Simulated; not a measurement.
**Sc2Si3: single-point calculation**

System: Sc2Si3 (5 atoms in the cell).
Method: DFT, PBE, plane waves, PAW, no spin polarisation.

The structure was made by swapping elements on the sites of another compound; it need not be a known phase. Figures and captions count atoms from 1; the log counts them from 0 in places.

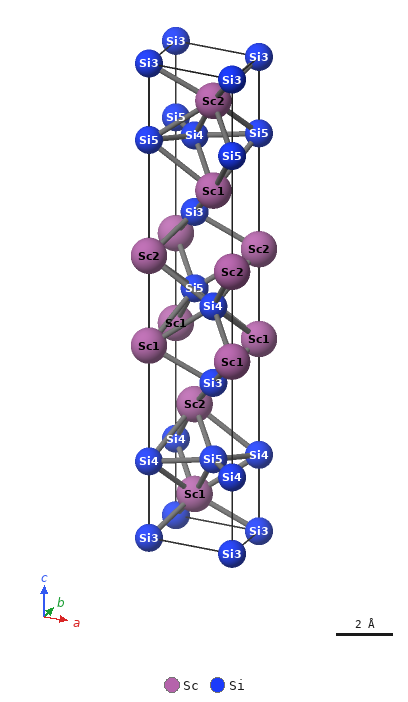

**Figure 1.** The structure (ball-and-stick view of the cell 3 times as large as that of the calculation, set on its symmetry axes, seen slightly off an axis; atoms are numbered from 1 in the order of the input).

**The input**
```yaml
crystal:
  lattice:
    - [2.0846022015, 1.2035456422, 5.8699898749]
    - [-2.0846022015, 1.2035456422, 5.8699898749]
    - [0.0, -2.4070912844, 5.8699898749]
  atoms:
    - { symbol: Sc, position: [0.4053414139, 0.4053414139, 0.4053414139] }
    - { symbol: Sc, position: [0.5946585861, 0.5946585861, 0.5946585861] }
    - { symbol: Si, position: [0.0, 0.0, 0.0] }
    - { symbol: Si, position: [0.1611599133, 0.1611599133, 0.1611599133] }
    - { symbol: Si, position: [0.8388400867, 0.8388400867, 0.8388400867] }
basis:
  ecutwfc: "400 eV"
  ecutrho_ratio: 6
kpoints:
  mp_grid: { grid: [12, 12, 12] }
hamiltonian:
  xc: pbe
scf:
  occupations: { method: gaussian, width: 0.1 }
  lower_state_search: light
output:
  forces: true
  eigenvalues: true
  stress: true
```

Hardware: 1 thread of Intel Xeon (Granite Rapids), 176 GiB of memory available, shared host.

Launch command:
```bash
dft run input.yaml --threads 1 --pin off --max-ram 2560MiB --backend cpu --events-out ev --progress --plain --runs-dir out
```

**Log**
```
Warning: basis.ecutwfc = 400 eV is below the records' recommended 420 eV, and the density's cutoff is lower with it unless basis.ecutrho_ratio is high enough to keep the records' density cutoff: compare with a run at a higher cutoff
basis.fft_grid_basis auto: the FFT boxes are laid along the combinations [[1, 0, -1], [0, 1, -1], [0, 0, 1]] of the cell's own vectors, 4.169, 4.169 and 6.344 Å long. The dense box has 36×36×54 points. Along the cell's own vectors, as sized, it would have 54×54×54, 2.25 times as many. Of the 12 symmetry operations that the crystal satisfies within crystal.symmetry.tolerance (time reversal apart; of a slab, those that keep its plane) the dense box along the cell's own vectors carries 12, and the one as laid loses 8 of those. basis.fft_grid_basis: typed keeps the cell's own vectors: state it where this run's energies or levels are differenced outside the engine with another run's, or held beside a run that keeps those vectors.
Engine: dft, x86_64-unknown-linux-gnu
Pseudopotentials: kind: paw
Pseudopotential: Sc, paw, valence charge 11, recommended cutoff 420 eV (normal), Sc.paw
Pseudopotential: Si, paw, valence charge 4, recommended cutoff 420 eV (normal), Si.paw
Functional definition: PBE
  parameter kappa = 0.804
  parameter beta = 0.06672455060314922
  exchange = pbe_x(kappa = kappa, mu = beta*pi^2/3)
  correlation = pbe_c(beta = beta)
Crystal: 5 atoms, lattice volume = 88.364 Å³
Basis set: ecut = 400 eV, 1609 PW (Γ), FFT grids on a1−a3, a2−a3, a3, exchange–correlation on 72×72×108 points (8 copies of the dense FFT grid, shifted against one another)
Bands: 22, of which v1, the nominal top of the filled ones, is band 17 counted from 1 (16 counted from 0)
Symmetry: 12 space group operations
Space group: R-3m (ITA 166), of the structure as read, at distance tolerance 4.5e-5 Å
k-points: 189 of 1728
Non-local potential: Sc, projectors of the file, l = 0: 3, l = 1: 2, l = 2: 3, l = 3: 1
Non-local potential: Si, projectors of the file, l = 0: 2, l = 1: 2, l = 2: 2
PAW form: soft (Blöchl's): semilocal exchange-correlation on the pseudo side does not see the compensation charge
PAW one-centre angular grid: Sc, 590 points (default); XC on 64 Gauss nodes
PAW one-centre angular grid: Si, 110 points (default); XC on 64 Gauss nodes
Initial density: superposition of atomic densities (neutral atoms: chi_scale 0, normalization atom), corrected by the library's trained network
Initial wavefunctions: pseudopotential atomic-orbital guess
Functional: x = pbe(κ = 0.804, μ = 0.2195149727645171), c = pbe(β = 0.06672455060314922)
SCF iter   1: F=—  HF=-6181.599638 eV  |F-HF|=—  |Δ(HF+E_count)|=         —  Δρ=3.21e-3  dr2=2.00e-2  ethr=1.77e-3  ⟨swp⟩=5.4  Hψ=20636  notcnv=0
preconditioner: auto → Kerker (q_TF=auto, 2.327 Å⁻¹)  [metal: Δε(μ)=0.007 eV  Ē_g=5.872 eV  σ=0.100 eV  W_gap=0.04  n_scr=22 (ndim 8)  ℏωp=16.8 eV  f_vac=0.000  D(μ)=1.71/eV (n_scr^D=8)]
SCF iter   2: F=—  HF=-6181.596896 eV  |F-HF|=—  |Δ(HF+E_count)|=   2.74e-3  Δρ=1.61e-3  dr2=4.35e-3  ethr=5.87e-5  ⟨swp⟩=1.1  Hψ=5697  notcnv=0
SCF iter   3: F=—  HF=-6181.596330 eV  |F-HF|=—  |Δ(HF+E_count)|=   5.66e-4  Δρ=4.87e-4  dr2=4.26e-4  ethr=1.28e-5  ⟨swp⟩=2.0  Hψ=5024  notcnv=0
SCF iter   4: F=—  HF=-6181.596264 eV  |F-HF|=—  |Δ(HF+E_count)|=   6.63e-5  Δρ=1.31e-4  dr2=2.23e-5  ethr=1.25e-6  ⟨swp⟩=2.0  Hψ=5056  notcnv=0
SCF iter   5: F=—  HF=-6181.596265 eV  |F-HF|=—  |Δ(HF+E_count)|=   1.14e-6  Δρ=3.81e-5  dr2=1.56e-6  ethr=6.57e-8  ⟨swp⟩=2.1  Hψ=5376  notcnv=0
SCF iter   6: F=-6181.596265 eV  HF=-6181.596265 eV  |F-HF|=5.80e-9  |Δ(HF+E_count)|=   1.27e-7  Δρ=6.86e-6  dr2=4.15e-8  ethr=2.94e-10  ⟨swp⟩=5.9  Hψ=20889  notcnv=0
SCF 1 converged in 6 iterations: F = -6181.596265 eV  dr2 = 4.15e-8
  greatest PAW one-centre occupation: 0.998 electrons in one spin orbital (limit 2), on the Sc atom at site 1 (counted from 0), in its partial waves of l = 0
```

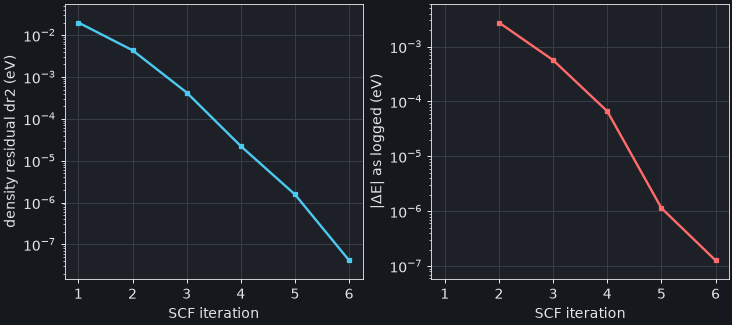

**Figure 2.** Convergence of the self-consistent field: density residual dr2 and size of the energy change against the SCF iteration. The residual falls at every step.

```
SCF converged after 6 iterations
Free energy (F): -6181.596265 eV
Harris-Foulkes:  -6181.596265 eV  (|F-HF|=5.80e-9)
Internal energy: -6181.587916 eV  (E = F + TS)
E sigma→0 (E₀):  -6181.592090 eV
Entropy (-TS):   -0.008349 eV (-1.670 meV/atom)
Fermi energy:    10.278216 eV
--- Per-component energies (eV) ---
  E_band       = -260.934484
  E_kinetic    = 648.999219
  E_local      = -1798.349657  (includes V_loc(G=0)·N_el)
  E_nonlocal   = 242.115517
  E_hartree    = 644.836595
  E_xc         = -378.294258
  E_vxc        = -404.066205  (∫ρ·V_xc dr)
  E_paw        = -3448.900097  (= ΣΔE_a)
  E_vpaw       = -239.307742  (= ΣTr[D̂ρ^β])
  E_aug_tail   = 0.000007  (compensation charges beyond the density's cutoff)
  E_ewald      = -2091.995243
  E_smearing   = -0.008349  (= −TS)
  E_closure    = 0.000000  (closes the sum)
  Σ components = -6181.596265   (vs F -6181.596265, Δ=0.00e0)
--- Forces (eV/Å), atoms counted from 1 ---
  atom   1  Sc    -0.00000000     0.00000000    -0.00145252
  atom   2  Sc     0.00000000    -0.00000000     0.00145252
  atom   3  Si    -0.00000000     0.00000000    -0.00000000
  atom   4  Si    -0.00000000     0.00000000    -0.00130637
  atom   5  Si     0.00000000    -0.00000000     0.00130637
  max |Σ_I F_I| component: 1.85e-17 eV/Å
--- Stress (GPa, compression-positive) ---
        0.004674       0.000000      -0.000000
        0.000000       0.004674       0.000000
        0.000000       0.000000       0.015144
  P = ⅓ Tr σ = 0.0082 GPa (0.082 kbar)
--- Band table (eV; the first three rows and the last of 189) ---
  k-point 0: bands = ["-39.0158", "-38.9941", "-17.7352", "-17.6865", "-17.6865", "-17.6728", "-17.6728", "-17.5480", "-1.5249", "2.9787", "4.4968", "7.1232", "7.1232", "8.8228", "8.8228", "9.0497", "9.6360", "9.6360", "10.7533", "11.6392", "11.6392", "12.8046"]
  k-point 1: bands = ["-39.0154", "-38.9943", "-17.7340", "-17.6903", "-17.6878", "-17.6733", "-17.6727", "-17.5489", "-1.4503", "2.9832", "4.5695", "6.5198", "7.0059", "8.6607", "8.8676", "9.3054", "9.7999", "9.8104", "11.0454", "11.5705", "11.6388", "12.8536"]
  k-point 2: bands = ["-39.0144", "-38.9946", "-17.7314", "-17.7003", "-17.6909", "-17.6743", "-17.6726", "-17.5515", "-1.2298", "3.0048", "4.6463", "5.6477", "6.7468", "8.2599", "8.9537", "9.0337", "10.2256", "10.8008", "11.1257", "11.6372", "11.8469", "12.6404"]
  k-point 188: bands = ["-39.0073", "-39.0026", "-17.6984", "-17.6984", "-17.6609", "-17.6609", "-17.6511", "-17.6340", "-1.2576", "1.5212", "6.8759", "6.8759", "7.9173", "8.2615", "8.9600", "9.3473", "9.3473", "10.1400", "10.1400", "10.9721", "10.9721", "12.1768"]
```

**Results in brief**

```csv
quantity,value
outcome,converged
space group (tolerance 0.01 Å),R-3m (166)
electrons treated,34
free energy,−6181.5963 eV
Fermi energy,10.278 eV
gap on the k-point mesh,none (metallic)
pressure,0.01 GPa
largest force (length of the vector),0.001 eV/Å
wall time,16 s
peak memory,0.6 GiB
```

Settings chosen away from the usual ones: basis.ecutwfc set to 400 eV (from 420); basis.ecutrho_ratio set to 6; scf.lower_state_search set to light. These settings are looser than, or depart from, a standard set-up, so the numbers are not reference values for this system. The program warns: the cutoff is below the recommended one.
